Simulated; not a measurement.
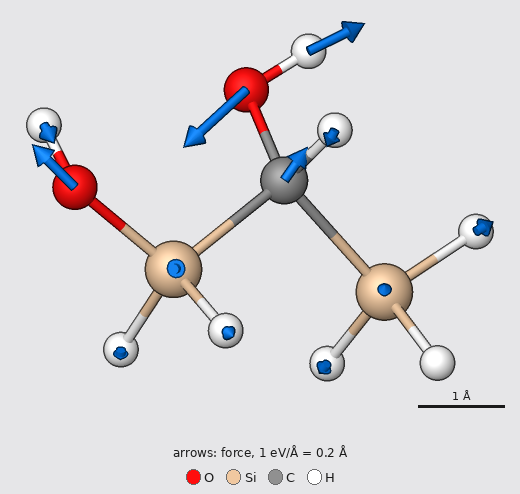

Starting geometry of CH$_{8}$O$_{2}$Si$_{2}$ (coarse preliminary run) with the computed forces as blue arrows. The picture is a ball-and-stick view, seen at a tilt.

The start comes from a force field.

Computed with RKS PBE-D4/def2-SVP. Set-up: force threshold 0.03 eV/Å; at most 200 steps.

Question: Is this structure relaxed? If not, where do the atoms go?

Answer: It isn't relaxed: the largest force vector, on an O atom, is 5.38 eV/Å. The final displacements have little in common with the starting forces (cosine between the two patterns 0.13). The energy falls by 0.716 eV in 13 accepted moves (14 points after the start). Largest force component: 5.1 eV/Å at the start, 0.023 eV/Å at the end. The line search rejected the trial step at point 3 of the run, counted from 0. The largest move after the best rigid fit is that of an H atom, 0.60 Å. Largest moves by element: H 0.60 Å, O 0.38 Å, C 0.22 Å, Si 0.16 Å. Near-neighbour distances that change, for instance: O–Si 1.605 → 1.681 Å, H–Si 1.438 → 1.509 Å, H–O 0.910 → 0.976 Å, C–Si 1.874 → 1.918 Å. Bond angles that change, for instance: Si–C–O 119.0° → 102.6°, Si–C–Si 103.0° → 115.8°, Si–O–H 118.8° → 106.5°. Among other motions, groups turn about O–Si by about 20°.

The run behind this (13 atoms in its input) needed 22 s (wall time) on 4 threads of Arm Neoverse V1. Command: `dft run in.yaml --threads 4 --pin off --events-out ev --progress --plain --max-ram 10444MiB`. The host was shared with other jobs. The program was a development build.
